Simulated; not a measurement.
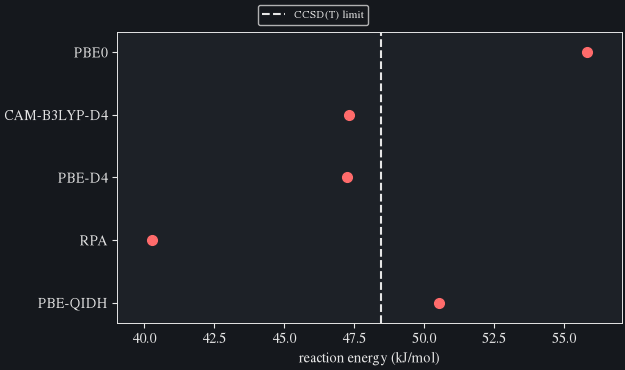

Electronic reaction energy of BSiH₄Cl (B[SiH2]Cl) + SiNH₄F (N[SiH2]F) → BSi₂NH₇F (B[SiH2]N[SiH2]F) + HCl (Cl) (SMILES in brackets) at several levels (functionals in def2-TZVPP unless a basis is named), isolated molecules at PBE0-D4 triple-zeta geometries, minima by their frequencies, no zero-point or thermal terms. The line is frozen-core CCSD(T) at the basis limit (MP2 extrapolated from triple and quadruple zeta, plus CCSD(T) less MP2 in a smaller set). RPA and PBE-QIDH hold a correlation term that converges slowly with the basis, so part of the distance to the limit is basis error. No dispersion term is added to PBE0 and PBE-QIDH. The limit lies 4.2 kJ/mol from CCSD(T)/def2-TZVPP, so the line itself is uncertain by a part of that.

What range do the values span, the line included?

From 40.3 kJ/mol (RPA) to 55.8 kJ/mol (PBE0).

Give the values.

| level | kJ/mol | less CCSD(T) limit |
| --- | --- | --- |
| PBE0 | 55.8 | 7.4 |
| CAM-B3LYP-D4 | 47.3 | −1.1 |
| PBE-D4 | 47.3 | −1.2 |
| RPA | 40.3 | −8.2 |
| PBE-QIDH | 50.5 | 2.1 |
| CCSD(T) limit | 48.5 | 0.0 |

Known limits of this run: one conformer of each flexible molecule.
